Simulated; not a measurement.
# HfSnSe4: a trial structure relaxed

The task: take a trial cell of HfSnSe4 to zero force and stress.

Computed with an electronic-structure code (DFT PBE, scalar-relativistic, plane waves, PAW, unless a step's input says otherwise).

## 1. Starting point

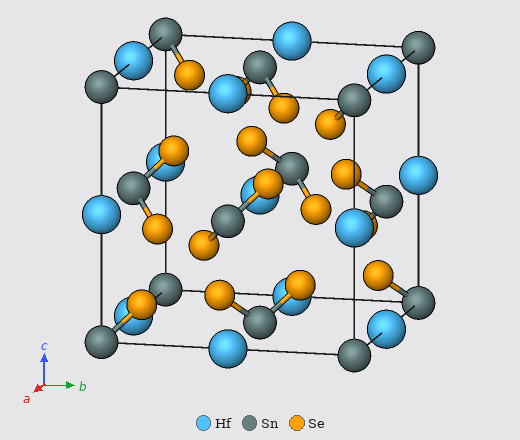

The starting structure, seen slightly off an axis (hafnium blue, tin teal, selenium orange). Atoms on the faces are drawn again on the opposite ones. The cell drawn here is the conventional one.

Coordinates:

```xyz
6
Lattice="0.0000 4.4985 4.4985 4.4985 0.0000 4.4985 4.4985 4.4985 0.0000" Properties=species:S:1:pos:R:3 pbc="T T T"
Hf    4.4985    4.4985    4.4985
Sn    0.0000    0.0000    0.0000
Se    1.1426    3.3559    3.3559
Se    1.1426    1.1426    1.1426
Se    3.3559    1.1426    3.3559
Se    3.3559    3.3559    1.1426
```

The cell is invented: species swapped into a database cell of TlClO4 (F-43m, No. 216), with Hf on the Tl sites, Sn on the Cl sites and Se on the O sites. The dimensions are guesses.

## 2. The guess as it stands, on a coarse mesh

input.yaml reads:

```yaml
crystal:
  lattice:
    - [0.0, 4.49848276, 4.49848276]
    - [4.49848276, 0.0, 4.49848276]
    - [4.49848276, 4.49848276, 0.0]
  atoms:
    - { symbol: Hf, position: [0.5, 0.5, 0.5] }
    - { symbol: Sn, position: [0.0, 0.0, 0.0] }
    - { symbol: Se, position: [0.61899999, 0.127, 0.127] }
    - { symbol: Se, position: [0.127, 0.127, 0.127] }
    - { symbol: Se, position: [0.127, 0.61899999, 0.127] }
    - { symbol: Se, position: [0.127, 0.127, 0.61899999] }
basis:
  ecutwfc: 420
kpoints:
  mp_grid: { grid: [4, 4, 4] }
hamiltonian:
  xc: pbe
scf:
  occupations: { method: gaussian, width: 0.1 }
  lower_state_search: "off"
output:
  forces: true
  stress: true
  eigenvalues: true
```

Launch:

```sh
dft run input.yaml --threads 1 --pin off --max-ram 2560MiB --backend cpu --events-out ev --progress --plain --runs-dir out
```

Log, cut to the lines that bear on the results:

```text
[...]
SCF converged after 8 iterations
Free energy (F): -43602.708151 eV
[...]
E sigma→0 (E₀):  -43602.685894 eV
Entropy (-TS):   -0.044514 eV (-7.419 meV/atom)
Fermi energy:    7.867582 eV
[...]
--- Forces (eV/Å), atoms counted from 1 ---
  atom   1  Hf     0.00000000    -0.00000000     0.00000000
  atom   2  Sn     0.00000000    -0.00000000    -0.00000000
  atom   3  Se    10.55723001   -10.55723001   -10.55723001
  atom   4  Se    10.55723001    10.55723001    10.55723001
  atom   5  Se   -10.55723001    10.55723001   -10.55723001
  atom   6  Se   -10.55723001   -10.55723001    10.55723001
[...]
--- Stress (GPa, compression-positive) ---
       41.194171       0.000000       0.000000
        0.000000      41.194171       0.000000
        0.000000       0.000000      41.194171
  P = ⅓ Tr σ = 41.1942 GPa (411.942 kbar)
--- Band table (eV; the first three rows and the last of 8) ---
[...]
```

It took 7.6 s on 1 thread of Intel Xeon at 2.70GHz, shared host; peak memory 0.48 GiB.

Read-out: pressure 41.2 GPa, largest force 18.29 eV/Å, gap on this mesh none (metal). A cheap, loose relaxation comes first.

(Part 1 of 3 ends here.)
